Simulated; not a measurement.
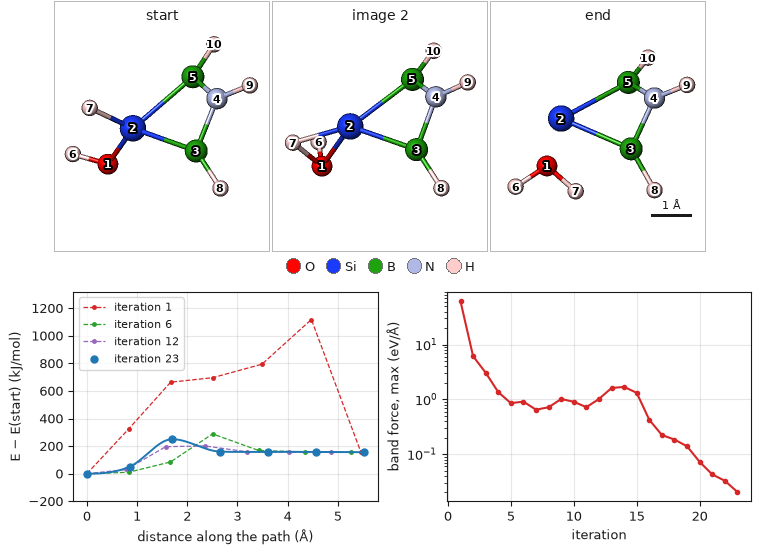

A nudged-elastic-band calculation for B$_{2}$SiNH$_{5}$O. Images are numbered from 0 (start) to 6 (end). The plot follows the band through its iterations. A ball-and-stick model, seen at a tilt.

These are results of an electronic-structure code, RKS PBE-D4/def2-SVP, not measurements. Run with 5 movable images; climbing image; force threshold 0.03 eV/Å; iteration limit 60; starting path through a guess of the saddle point.

Question: Did the band converge, and can the barrier be trusted?

Answer: The result is final at these settings. The band converged in 23 iterations. The largest component of the band force went from 62 to 0.02 eV/Å. The climbing image converged on the top of the path. Its vibrational analysis gives one imaginary mode (1255i cm⁻¹), as a transition state must have. The first iteration put the highest image at 1118.0 kJ/mol. Forward barrier 250.3 kJ/mol, backward barrier 94.3 kJ/mol, with image 2 at the top; the reaction energy is +156.0 kJ/mol.

Wall time of the runs: PBE-D4/def2-SVP vibrational analysis, 35 s; PBE-D4/def2-SVP path search (10 atoms), 1.9 min. They ran on 2 threads of AMD EPYC 9R14 (Zen 4). This isn't a like-for-like benchmark. The hosts were shared, and the program was a development build.
